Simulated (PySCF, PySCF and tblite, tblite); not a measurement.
# C3H7F3O3Si2: conformers and averaged spectra

Which conformers does C3H7F3O3Si2 (`COC(=O)[SiH2]O[SiH2]C(F)(F)F`) populate, and what do their averaged NMR parameters look like?

Programs: PySCF 2.14.0 with density-fitted response routines of our own, and tblite 0.8.0. All values are computed, except where a source is named. Atoms count from 0 throughout.

### 1 The starting structure

18 atoms, charge 0, multiplicity 1; geometry from: MMFF94s geometry.

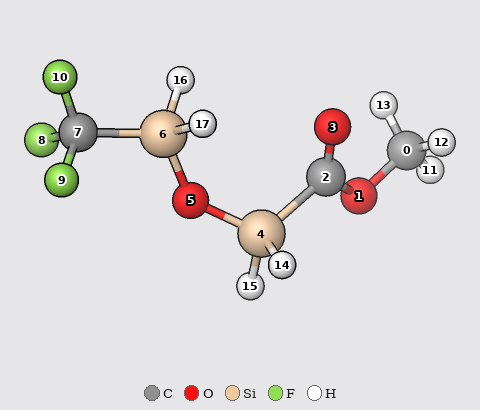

The starting geometry (carbon grey, oxygen red, silicon light orange, fluorine green, hydrogen white), atoms numbered.

### 2 GFN2-xTB relaxation, conformer 1

Job settings and geometry (Å):

```
{"job": {"xc": "GFN2-xTB", "basis": "xTB", "kind": "relax"}, "charge": 0, "multiplicity": 1}
C      3.936400     0.171200    -0.147100
O      2.790100    -0.142700    -0.966000
C      1.685500    -0.473400    -0.242000
O      1.595800    -0.490200     0.968200
Si     0.106000    -0.909000    -1.229400
O     -1.282200    -0.125000    -0.745800
Si    -2.021200     0.255100     0.699600
C     -3.770700     0.781200     0.597500
F     -3.922600     1.887900    -0.166600
F     -4.564800    -0.187500     0.046800
F     -4.302500     1.057400     1.812600
H      4.758000     0.412800    -0.809200
H      4.207900    -0.682600     0.480500
H      3.720600     1.047300     0.475100
H     -0.167000    -2.361200    -1.173500
H      0.288600    -0.595400    -2.668700
H     -1.185400     1.312800     1.342700
H     -1.881300    -0.952300     1.578200
```

On the command line:

```console
> OMP_NUM_THREADS=1 python ens_run.py task.json out
```

The driver reads the study from task.json and runs its stages one after another.

Output:

```text
step      E/eV     max force
  0   -1086.75009    4.425
  1   -1087.04523    1.434
  2   -1087.13706    0.678
  3   -1087.17987    0.477
  4   -1087.20865    0.437
  5   -1087.23877    0.343
  6   -1087.25913    0.339
  7   -1087.27533    0.285
  8   -1087.28667    0.292
  9   -1087.29633    0.289
 10   -1087.30488    0.280
 11   -1087.31180    0.206
 12   -1087.31669    0.163
 13   -1087.32108    0.194
 14   -1087.32553    0.182
 15   -1087.33065    0.175
 16   -1087.33617    0.167
 17   -1087.34090    0.177
 18   -1087.34488    0.169
 19   -1087.34923    0.186
 20   -1087.35479    0.203
 21   -1087.36192    0.233
 22   -1087.37026    0.288
 23   -1087.37928    0.249
 24   -1087.38896    0.273
 25   -1087.39854    0.282
 26   -1087.40506    0.159
 27   -1087.40846    0.123
 28   -1087.41061    0.110
 29   -1087.41255    0.118
 30   -1087.41460    0.100
 31   -1087.41641    0.087
 32   -1087.41787    0.088
 33   -1087.41917    0.088
 34   -1087.42043    0.093
 35   -1087.42158    0.075
 36   -1087.42261    0.081
 37   -1087.42366    0.068
 38   -1087.42466    0.085
 39   -1087.42586    0.080
 40   -1087.42681    0.053
 41   -1087.42736    0.052
 42   -1087.42769    0.051
 43   -1087.42804    0.058
 44   -1087.42861    0.063
 45   -1087.42949    0.076
 46   -1087.43048    0.081
 47   -1087.43119    0.054
 48   -1087.43163    0.056
 49   -1087.43205    0.054
 50   -1087.43265    0.077
 51   -1087.43352    0.090
 52   -1087.43442    0.068
 53   -1087.43505    0.079
 54   -1087.43547    0.048
 55   -1087.43589    0.051
 56   -1087.43646    0.046
 57   -1087.43695    0.049
 58   -1087.43738    0.047
 59   -1087.43775    0.048
 60   -1087.43823    0.062
 61   -1087.43892    0.085
 62   -1087.43984    0.090
 63   -1087.44084    0.064
 64   -1087.44176    0.060
 65   -1087.44259    0.062
 66   -1087.44345    0.089
 67   -1087.44436    0.092
 68   -1087.44514    0.065
 69   -1087.44575    0.055
 70   -1087.44635    0.064
 71   -1087.44735    0.082
 72   -1087.44897    0.102
 73   -1087.45084    0.088
 74   -1087.45261    0.101
 75   -1087.45432    0.097
 76   -1087.45658    0.139
 77   -1087.45982    0.169
 78   -1087.46287    0.164
 79   -1087.46594    0.220
 80   -1087.46903    0.164
 81   -1087.47311    0.178
 82   -1087.47731    0.204
 83   -1087.48346    0.250
 84   -1087.48614    0.189
 85   -1087.48923    0.132
 86   -1087.49384    0.141
 87   -1087.49823    0.138
 88   -1087.50279    0.155
 89   -1087.50565    0.127
 90   -1087.50767    0.110
 91   -1087.50959    0.115
 92   -1087.51175    0.124
 93   -1087.51363    0.144
 94   -1087.51504    0.093
 95   -1087.51597    0.094
 96   -1087.51663    0.079
 97   -1087.51728    0.077
 98   -1087.51798    0.081
 99   -1087.51864    0.065
100   -1087.51919    0.059
101   -1087.51963    0.060
102   -1087.52002    0.053
103   -1087.52034    0.047
104   -1087.52054    0.033
105   -1087.52054    0.033
106   -1087.52059    0.026
107   -1087.52065    0.020
108   -1087.52070    0.020
109   -1087.52075    0.014
110   -1087.52079    0.013
111   -1087.52082    0.014
112   -1087.52085    0.014
113   -1087.52088    0.015
114   -1087.52092    0.021
115   -1087.52098    0.025
116   -1087.52104    0.021
117   -1087.52111    0.020
118   -1087.52116    0.017
119   -1087.52120    0.017
120   -1087.52126    0.018
121   -1087.52131    0.018
122   -1087.52136    0.018
123   -1087.52140    0.018
124   -1087.52146    0.023
125   -1087.52155    0.026
126   -1087.52165    0.023
127   -1087.52171    0.014
128   -1087.52175    0.014
129   -1087.52178    0.014
130   -1087.52183    0.019
131   -1087.52190    0.021
132   -1087.52196    0.015
133   -1087.52199    0.012
134   -1087.52202    0.013
135   -1087.52205    0.013
136   -1087.52209    0.013
137   -1087.52213    0.013
138   -1087.52216    0.018
139   -1087.52221    0.023
140   -1087.52226    0.021
141   -1087.52232    0.023
142   -1087.52237    0.019
143   -1087.52241    0.015
144   -1087.52246    0.020
145   -1087.52253    0.022
146   -1087.52260    0.024
147   -1087.52265    0.020
148   -1087.52268    0.013
149   -1087.52272    0.020
150   -1087.52277    0.021
151   -1087.52284    0.024
152   -1087.52290    0.024
153   -1087.52296    0.018
154   -1087.52302    0.025
155   -1087.52310    0.027
156   -1087.52317    0.022
157   -1087.52324    0.020
158   -1087.52330    0.024
159   -1087.52339    0.028
160   -1087.52347    0.026
161   -1087.52359    0.024
162   -1087.52368    0.021
163   -1087.52376    0.025
164   -1087.52383    0.029
165   -1087.52392    0.026
166   -1087.52401    0.022
167   -1087.52408    0.013
168   -1087.52410    0.011
169   -1087.52412    0.010
170   -1087.52414    0.012
171   -1087.52416    0.012
172   -1087.52418    0.011
173   -1087.52420    0.014
174   -1087.52424    0.016
175   -1087.52428    0.016
176   -1087.52431    0.013
177   -1087.52432    0.009
178   -1087.52433    0.010
179   -1087.52435    0.013
180   -1087.52436    0.011
181   -1087.52437    0.011
182   -1087.52439    0.010
183   -1087.52440    0.010
184   -1087.52442    0.015
185   -1087.52445    0.019
186   -1087.52449    0.016
187   -1087.52453    0.015
188   -1087.52457    0.016
189   -1087.52462    0.015
190   -1087.52466    0.019
191   -1087.52473    0.018
192   -1087.52481    0.024
193   -1087.52489    0.026
194   -1087.52497    0.025
195   -1087.52503    0.019
196   -1087.52503    0.039
197   -1087.52510    0.014
198   -1087.52513    0.010
199   -1087.52519    0.012
200   -1087.52524    0.016
201   -1087.52528    0.020
202   -1087.52533    0.012
203   -1087.52536    0.013
204   -1087.52539    0.014
205   -1087.52542    0.014
206   -1087.52545    0.017
207   -1087.52548    0.015
208   -1087.52550    0.014
209   -1087.52553    0.013
210   -1087.52556    0.012
211   -1087.52559    0.013
212   -1087.52561    0.010
213   -1087.52563    0.011
214   -1087.52565    0.012
215   -1087.52569    0.013
216   -1087.52573    0.019
217   -1087.52571    0.035
218   -1087.52578    0.013
219   -1087.52579    0.011
220   -1087.52582    0.008
221   -1087.52583    0.008
222   -1087.52585    0.008
223   -1087.52586    0.009
224   -1087.52587    0.009
225   -1087.52588    0.007
226   -1087.52590    0.005
227   -1087.52590    0.005
228   -1087.52591    0.004
229   -1087.52591    0.005
230   -1087.52592    0.005
231   -1087.52592    0.004
```

Wall time 1.8 s (1 thread of Arm Neoverse V2, shared host).

The energy fell by 0.776 eV, and the atoms moved 0.70 Å (root mean square).

GFN2-xTB relaxation, conformer 2:

Job settings and geometry (Å):

```
{"job": {"xc": "GFN2-xTB", "basis": "xTB", "kind": "relax"}, "charge": 0, "multiplicity": 1}
C      2.261100     1.683200    -1.005900
O      1.290900     0.743600    -0.534100
C      1.856300    -0.326100     0.137400
O      3.043700    -0.490400     0.309800
Si     0.639800    -1.633500     0.828100
O     -0.767800    -1.813700    -0.070900
Si    -1.985000    -0.809000    -0.619400
C     -2.551200     0.484300     0.563800
F     -3.489700     1.289100     0.012000
F     -3.108100    -0.063500     1.681900
F     -1.535900     1.270100     0.967000
H      1.705100     2.486800    -1.507300
H      2.920900     1.217200    -1.718100
H      2.820200     2.116600    -0.174500
H      0.212200    -1.259000     2.201100
H      1.271500    -2.973700     0.926500
H     -3.101700    -1.699700    -1.037400
H     -1.491200    -0.216000    -1.886000
```

Output:

```text
step      E/eV     max force
  0   -1086.84021    4.091
  1   -1087.11859    1.437
  2   -1087.20343    0.512
  3   -1087.23610    0.455
  4   -1087.25917    0.530
  5   -1087.27837    0.343
  6   -1087.29617    0.272
  7   -1087.31234    0.331
  8   -1087.32360    0.359
  9   -1087.33679    0.309
 10   -1087.34654    0.215
 11   -1087.35336    0.191
 12   -1087.35793    0.166
 13   -1087.36168    0.153
 14   -1087.36476    0.125
 15   -1087.36770    0.127
 16   -1087.37031    0.117
 17   -1087.37242    0.135
 18   -1087.37441    0.112
 19   -1087.37668    0.144
 20   -1087.37916    0.163
 21   -1087.38136    0.113
 22   -1087.38300    0.101
 23   -1087.38427    0.073
 24   -1087.38547    0.094
 25   -1087.38647    0.074
 26   -1087.38707    0.051
 27   -1087.38746    0.046
 28   -1087.38784    0.048
 29   -1087.38829    0.051
 30   -1087.38874    0.048
 31   -1087.38913    0.051
 32   -1087.38947    0.042
 33   -1087.38979    0.039
 34   -1087.38979    0.039
 35   -1087.38993    0.027
 36   -1087.39013    0.047
 37   -1087.39020    0.035
 38   -1087.39030    0.045
 39   -1087.39054    0.035
 40   -1087.39063    0.028
 41   -1087.39089    0.039
 42   -1087.39109    0.049
 43   -1087.39133    0.039
 44   -1087.39154    0.030
 45   -1087.39179    0.034
 46   -1087.39209    0.038
 47   -1087.39239    0.043
 48   -1087.39265    0.047
 49   -1087.39287    0.043
 50   -1087.39310    0.041
 51   -1087.39339    0.048
 52   -1087.39376    0.044
 53   -1087.39419    0.054
 54   -1087.39465    0.054
 55   -1087.39512    0.044
 56   -1087.39564    0.055
 57   -1087.39621    0.069
 58   -1087.39677    0.059
 59   -1087.39727    0.059
 60   -1087.39774    0.054
 61   -1087.39828    0.068
 62   -1087.39897    0.094
 63   -1087.39966    0.089
 64   -1087.40018    0.056
 65   -1087.40052    0.109
 66   -1087.40095    0.091
 67   -1087.40143    0.064
 68   -1087.40213    0.036
 69   -1087.40230    0.033
 70   -1087.40261    0.046
 71   -1087.40285    0.042
 72   -1087.40310    0.028
 73   -1087.40325    0.025
 74   -1087.40334    0.018
 75   -1087.40340    0.018
 76   -1087.40346    0.020
 77   -1087.40352    0.025
 78   -1087.40357    0.014
 79   -1087.40361    0.019
 80   -1087.40364    0.019
 81   -1087.40368    0.017
 82   -1087.40373    0.016
 83   -1087.40376    0.016
 84   -1087.40378    0.012
 85   -1087.40381    0.013
 86   -1087.40385    0.016
 87   -1087.40390    0.018
 88   -1087.40396    0.017
 89   -1087.40403    0.018
 90   -1087.40410    0.023
 91   -1087.40419    0.024
 92   -1087.40430    0.025
 93   -1087.40440    0.025
 94   -1087.40449    0.023
 95   -1087.40459    0.022
 96   -1087.40473    0.031
 97   -1087.40491    0.036
 98   -1087.40507    0.035
 99   -1087.40520    0.033
100   -1087.40532    0.029
101   -1087.40549    0.035
102   -1087.40571    0.048
103   -1087.40593    0.058
104   -1087.40615    0.062
105   -1087.40642    0.059
106   -1087.40684    0.059
107   -1087.40743    0.061
108   -1087.40807    0.122
109   -1087.40859    0.091
110   -1087.40923    0.065
111   -1087.40979    0.068
112   -1087.41034    0.063
113   -1087.41086    0.075
114   -1087.41134    0.070
115   -1087.41180    0.072
116   -1087.41251    0.069
117   -1087.41316    0.087
118   -1087.41381    0.088
119   -1087.41439    0.068
120   -1087.41511    0.069
121   -1087.41563    0.060
122   -1087.41614    0.044
123   -1087.41638    0.037
124   -1087.41653    0.072
125   -1087.41670    0.050
126   -1087.41689    0.044
127   -1087.41702    0.022
128   -1087.41709    0.019
129   -1087.41720    0.021
130   -1087.41733    0.026
131   -1087.41749    0.032
132   -1087.41764    0.032
133   -1087.41778    0.030
134   -1087.41792    0.029
135   -1087.41804    0.026
136   -1087.41813    0.026
137   -1087.41819    0.021
138   -1087.41825    0.021
139   -1087.41833    0.020
140   -1087.41843    0.020
141   -1087.41852    0.020
142   -1087.41861    0.022
143   -1087.41869    0.025
144   -1087.41876    0.026
145   -1087.41884    0.022
146   -1087.41893    0.020
147   -1087.41901    0.021
148   -1087.41908    0.026
149   -1087.41915    0.030
150   -1087.41924    0.028
151   -1087.41936    0.039
152   -1087.41952    0.042
153   -1087.41974    0.044
154   -1087.42003    0.049
155   -1087.42044    0.057
156   -1087.42096    0.062
157   -1087.42151    0.058
158   -1087.42183    0.038
159   -1087.42213    0.050
160   -1087.42237    0.043
161   -1087.42275    0.037
162   -1087.42305    0.040
163   -1087.42340    0.048
164   -1087.42377    0.044
165   -1087.42411    0.034
166   -1087.42431    0.040
167   -1087.42439    0.053
168   -1087.42456    0.044
169   -1087.42469    0.024
170   -1087.42482    0.018
171   -1087.42488    0.017
172   -1087.42494    0.017
173   -1087.42499    0.017
174   -1087.42503    0.014
175   -1087.42508    0.013
176   -1087.42512    0.015
177   -1087.42516    0.013
178   -1087.42520    0.018
179   -1087.42524    0.017
180   -1087.42527    0.015
181   -1087.42529    0.011
182   -1087.42530    0.006
183   -1087.42531    0.008
184   -1087.42533    0.009
185   -1087.42534    0.009
186   -1087.42535    0.008
187   -1087.42537    0.009
188   -1087.42539    0.011
189   -1087.42542    0.011
190   -1087.42545    0.013
191   -1087.42549    0.016
192   -1087.42553    0.015
193   -1087.42559    0.018
194   -1087.42566    0.022
195   -1087.42572    0.020
196   -1087.42577    0.016
197   -1087.42585    0.019
198   -1087.42595    0.024
199   -1087.42607    0.020
200   -1087.42621    0.024
201   -1087.42638    0.028
202   -1087.42658    0.053
203   -1087.42669    0.072
204   -1087.42705    0.057
205   -1087.42724    0.028
206   -1087.42743    0.024
207   -1087.42750    0.027
208   -1087.42764    0.029
209   -1087.42773    0.027
210   -1087.42782    0.022
211   -1087.42794    0.031
212   -1087.42811    0.040
213   -1087.42826    0.030
214   -1087.42833    0.024
215   -1087.42839    0.017
216   -1087.42842    0.015
217   -1087.42845    0.012
218   -1087.42847    0.010
219   -1087.42849    0.010
220   -1087.42851    0.010
221   -1087.42853    0.012
222   -1087.42856    0.013
223   -1087.42859    0.014
224   -1087.42863    0.014
225   -1087.42866    0.013
226   -1087.42870    0.017
227   -1087.42874    0.018
228   -1087.42878    0.022
229   -1087.42880    0.020
230   -1087.42884    0.015
231   -1087.42887    0.015
232   -1087.42891    0.018
233   -1087.42897    0.017
234   -1087.42904    0.026
235   -1087.42903    0.036
236   -1087.42913    0.028
237   -1087.42918    0.011
238   -1087.42924    0.011
239   -1087.42595    0.299
240   -1087.42934    0.020
241   -1087.42939    0.020
242   -1087.41952    0.451
243   -1087.42945    0.018
244   -1087.42949    0.018
245   -1087.42946    0.056
246   -1087.42946    0.026
247   -1087.42945    0.042
248   -1087.42946    0.028
249   -1087.42945    0.030
250   -1087.42948    0.019
251   -1087.42950    0.019
252   -1087.42957    0.021
253   -1087.42965    0.026
254   -1087.42975    0.028
255   -1087.43012    0.047
256   -1087.43022    0.040
257   -1087.43074    0.051
258   -1087.43090    0.165
259   -1087.43140    0.095
260   -1087.43191    0.069
261   -1087.43210    0.232
262   -1087.43307    0.046
263   -1087.43363    0.041
264   -1087.43128    0.415
265   -1087.43473    0.039
266   -1087.43531    0.044
267   -1087.43277    0.418
268   -1087.43622    0.051
269   -1087.43677    0.070
270   -1087.43405    0.424
271   -1087.43785    0.087
272   -1087.43845    0.085
273   -1087.43678    0.391
274   -1087.43976    0.076
275   -1087.44027    0.078
276   -1087.44100    0.172
277   -1087.44146    0.084
278   -1087.44178    0.050
279   -1087.44229    0.048
280   -1087.44258    0.049
281   -1087.44279    0.046
282   -1087.44301    0.046
283   -1087.44318    0.053
284   -1087.44331    0.055
285   -1087.44341    0.059
286   -1087.44353    0.056
287   -1087.44364    0.053
288   -1087.44369    0.049
289   -1087.44370    0.049
290   -1087.44369    0.052
291   -1087.44376    0.043
292   -1087.44383    0.039
293   -1087.44401    0.042
294   -1087.44427    0.049
295   -1087.44468    0.051
296   -1087.44507    0.043
297   -1087.44535    0.040
298   -1087.44554    0.044
299   -1087.44574    0.042
300   -1087.44601    0.051
301   -1087.44630    0.049
302   -1087.44653    0.041
303   -1087.44667    0.032
304   -1087.44682    0.030
305   -1087.44697    0.025
306   -1087.44714    0.027
307   -1087.44724    0.030
308   -1087.44736    0.029
309   -1087.44750    0.034
310   -1087.44768    0.030
311   -1087.44784    0.028
312   -1087.44796    0.025
313   -1087.44805    0.025
314   -1087.44814    0.025
315   -1087.44822    0.022
316   -1087.44828    0.014
317   -1087.44832    0.010
318   -1087.44834    0.012
319   -1087.44837    0.015
320   -1087.44840    0.015
321   -1087.44843    0.016
322   -1087.44845    0.012
323   -1087.44846    0.012
324   -1087.44847    0.008
325   -1087.44849    0.009
326   -1087.44851    0.011
327   -1087.44853    0.012
328   -1087.44855    0.011
329   -1087.44858    0.015
330   -1087.44862    0.024
331   -1087.44867    0.028
332   -1087.44873    0.022
333   -1087.44879    0.018
334   -1087.44885    0.018
335   -1087.44890    0.019
336   -1087.44894    0.019
337   -1087.44898    0.015
338   -1087.44902    0.017
339   -1087.44907    0.020
340   -1087.44912    0.033
341   -1087.44918    0.028
342   -1087.44925    0.019
343   -1087.44934    0.017
344   -1087.44940    0.026
345   -1087.44948    0.025
346   -1087.44953    0.029
347   -1087.44961    0.028
348   -1087.44971    0.024
349   -1087.44990    0.022
350   -1087.45000    0.025
351   -1087.45015    0.028
352   -1087.45019    0.063
353   -1087.45036    0.020
354   -1087.45045    0.020
355   -1087.45061    0.017
356   -1087.45068    0.020
357   -1087.45075    0.020
358   -1087.45081    0.021
359   -1087.45088    0.021
360   -1087.45095    0.031
361   -1087.45101    0.020
362   -1087.45106    0.026
363   -1087.45112    0.014
364   -1087.45118    0.017
365   -1087.45126    0.019
366   -1087.45133    0.017
367   -1087.45138    0.012
368   -1087.45141    0.024
369   -1087.45144    0.014
370   -1087.45148    0.012
371   -1087.45154    0.013
372   -1087.45157    0.013
373   -1087.45161    0.011
374   -1087.45164    0.008
375   -1087.45167    0.009
376   -1087.45169    0.014
377   -1087.45172    0.011
378   -1087.45175    0.009
379   -1087.45178    0.008
380   -1087.45179    0.008
381   -1087.45181    0.012
382   -1087.45183    0.012
383   -1087.45186    0.012
384   -1087.45188    0.010
385   -1087.45189    0.009
386   -1087.45190    0.009
387   -1087.45192    0.009
388   -1087.45194    0.012
389   -1087.45196    0.010
390   -1087.45198    0.011
391   -1087.45200    0.013
392   -1087.45203    0.012
393   -1087.45207    0.011
394   -1087.45210    0.013
395   -1087.45213    0.014
396   -1087.45215    0.011
397   -1087.45217    0.015
398   -1087.45218    0.020
399   -1087.45221    0.011
400   -1087.45224    0.012
401   -1087.45226    0.011
402   -1087.45229    0.010
403   -1087.45232    0.010
404   -1087.45233    0.009
405   -1087.45235    0.009
406   -1087.45236    0.008
407   -1087.45237    0.010
408   -1087.45237    0.009
409   -1087.45238    0.009
410   -1087.45239    0.007
411   -1087.45240    0.009
412   -1087.45240    0.007
413   -1087.45240    0.008
414   -1087.45241    0.005
415   -1087.45241    0.004
416   -1087.45242    0.004
417   -1087.45242    0.006
418   -1087.45242    0.006
419   -1087.45243    0.005
420   -1087.45243    0.004
421   -1087.45243    0.004
422   -1087.45244    0.004
423   -1087.45244    0.005
424   -1087.45244    0.005
425   -1087.45245    0.004
426   -1087.45245    0.004
```

Run time: 3.2 s. Hardware: 1 thread of Arm Neoverse V2, shared host.

The energy fell by 0.612 eV, and the atoms moved 0.83 Å (root mean square).

(Part 1 of 4 ends here.)
